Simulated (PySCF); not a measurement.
## Run report: Si3H8O2, NMR shielding calculation

- system: Si3H8O2
- method: GIAO PBE0/pcSseg-1 NMR shielding, non-relativistic, gas phase (PySCF 2.14.0)

The geometry comes from this level: GFN2-xTB, NEB image 8 of 0 to 8. It belongs to a series of runs on one base structure; here: NEB image 8 of 0 to 8. Figures and captions count atoms from 1; the log counts them from 0 in places.

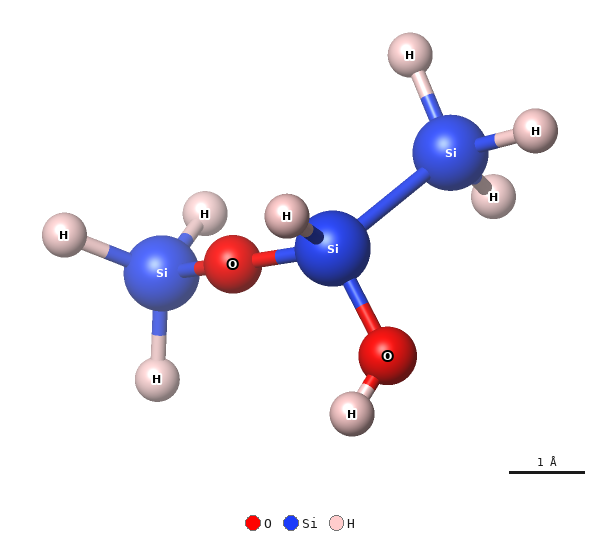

The structure as given in the input (ball-and-stick view, seen at an oblique angle). Bond lengths as drawn: H–O 0.95 Å, H–Si 1.46 to 1.47 Å, O–Si 1.61 to 1.63 Å and Si–Si 2.29 Å.

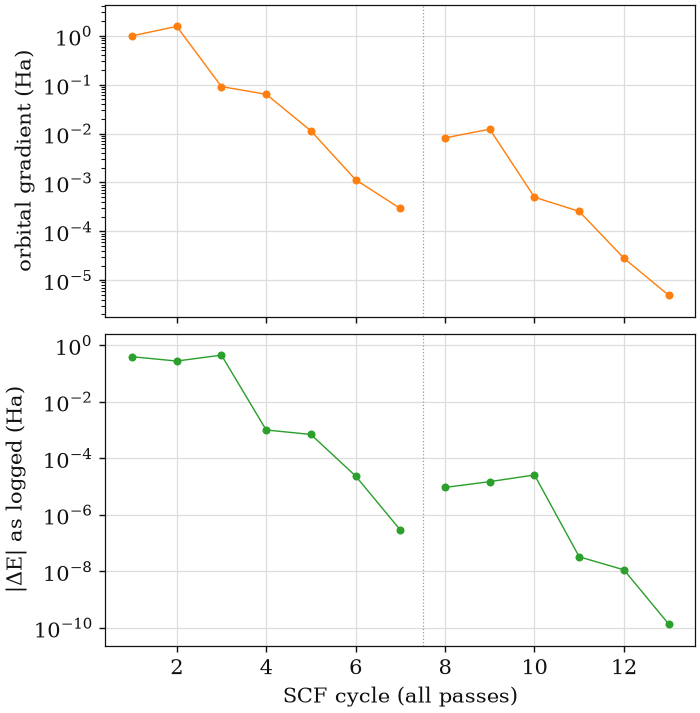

Convergence of the self-consistent field: orbital gradient and size of the energy change against the SCF cycle. The dotted line marks the change from a coarse to the final integration grid. The first 7 cycles use a coarse grid, the final grid takes over at cycle 8, and the field converges after 13 cycles in all.

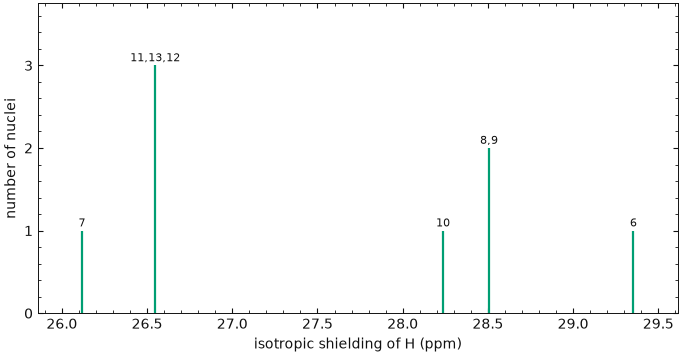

Isotropic shieldings of the hydrogen nuclei in this fixed geometry, labelled by atom number; shielding grows to the right, so chemical shift grows to the left. The least shielded is H7 (26.1 ppm), the most shielded H6 (29.4 ppm).

The input that produced these results follows, with the program's output.

The input
```
{"job": {"kind": "nmr", "xc": "PBE0", "basis": "pcSseg-1", "pop": false}, "charge": 0, "multiplicity": 1}
O     -0.910100    -1.908100    -0.715200
Si    -0.390000    -0.384600    -0.950700
Si    -1.983700     0.913100     0.058700
O      1.075800    -0.199800    -0.255700
Si     2.209300     0.114800     0.846600
H     -0.361800    -2.667000    -0.901700
H     -0.041300    -0.201600    -2.364300
H     -3.264400     0.840600    -0.654800
H     -1.607700     2.334400     0.064800
H     -2.277800     0.576300     1.459300
H      2.544200    -1.154000     1.494800
H      3.335800     0.660900     0.093400
H      1.667300     1.075700     1.807100
```

The first line tells a small driver script what to run in PySCF; the rest is the geometry in Å.

Command:
```bash
OMP_NUM_THREADS=1 python <driver script> task.json out
```

The program's output
```
coarse grid: 12008 points
cycle   1  E = -1023.0424809998  dE =  3.859e-01  |g| = 9.922e-01  |ddm| = 3.243e+00
cycle   2  E = -1022.7708138023  dE =  2.717e-01  |g| = 1.553e+00  |ddm| = 2.074e+00
cycle   3  E = -1023.2105253171  dE = -4.397e-01  |g| = 9.119e-02  |ddm| = 1.494e+00
cycle   4  E = -1023.2115140932  dE = -9.888e-04  |g| = 6.351e-02  |ddm| = 1.200e-01
cycle   5  E = -1023.2121995035  dE = -6.854e-04  |g| = 1.138e-02  |ddm| = 5.178e-02
cycle   6  E = -1023.2122227207  dE = -2.322e-05  |g| = 1.135e-03  |ddm| = 1.077e-02
cycle   7  E = -1023.2122230058  dE = -2.852e-07  |g| = 2.932e-04  |ddm| = 1.755e-03
final grid: 101176 points
cycle   8  E = -1023.2594350667  dE = -9.166e-06  |g| = 8.149e-03  |ddm| = 1.293e-02
cycle   9  E = -1023.2594204001  dE =  1.467e-05  |g| = 1.227e-02  |ddm| = 1.358e-02
cycle  10  E = -1023.2594456372  dE = -2.524e-05  |g| = 4.985e-04  |ddm| = 8.609e-03
cycle  11  E = -1023.2594456694  dE = -3.211e-08  |g| = 2.560e-04  |ddm| = 5.292e-04
cycle  12  E = -1023.2594456804  dE = -1.107e-08  |g| = 2.820e-05  |ddm| = 1.878e-04
cycle  13  E = -1023.2594456806  dE = -1.344e-10  |g| = 4.938e-06  |ddm| = 3.679e-05
converged SCF energy = -1023.2594456806

GIAO shielding tensors (ppm)
atom      isotropic    diamagn.    paramagn.     s11        s22        s33       span
  0 O      271.019     388.864    -117.845    225.937    272.494    314.628     88.691
  1 Si     365.639     879.135    -513.496    341.578    359.340    395.999     54.421
  2 Si     475.386     881.195    -405.809    464.265    474.649    487.243     22.978
  3 O      278.663     400.397    -121.734    200.090    276.810    359.088    158.998
  4 Si     395.547     880.261    -484.714    359.759    363.932    462.950    103.192
  5 H       29.354      31.165      -1.811     21.572     24.476     42.015     20.443
  6 H       26.118      29.191      -3.072     22.634     24.079     31.641      9.007
  7 H       28.490      28.876      -0.386     25.298     26.098     34.074      8.775
  8 H       28.524      30.008      -1.484     25.294     26.620     33.659      8.365
  9 H       28.237      30.087      -1.850     25.262     26.138     33.312      8.050
 10 H       26.521      29.617      -3.097     22.982     25.030     31.550      8.568
 11 H       26.571      28.990      -2.419     23.119     24.857     31.736      8.618
 12 H       26.554      30.396      -3.842     22.943     25.752     30.967      8.024
```

Results in brief

```json
{"quantity": "outcome", "value": "converged"}
{"quantity": "total energy", "value": "−1023.259446 hartree"}
{"quantity": "HOMO", "value": "−8.01 eV"}
{"quantity": "LUMO", "value": "−0.21 eV"}
{"quantity": "dipole moment", "value": "1.33 D"}
{"quantity": "isotropic shielding, O", "value": "271.0 to 278.7 ppm"}
{"quantity": "isotropic shielding, Si", "value": "365.6 to 475.4 ppm"}
{"quantity": "isotropic shielding, H", "value": "26.1 to 29.4 ppm"}
{"quantity": "hardware", "value": "1 CPU thread, shared host"}
{"quantity": "wall time", "value": "33 s"}
{"quantity": "peak memory", "value": "0.74 GiB"}
```

Hardware used: one thread of Intel Xeon at 2.5 GHz. The machine was shared with other jobs.
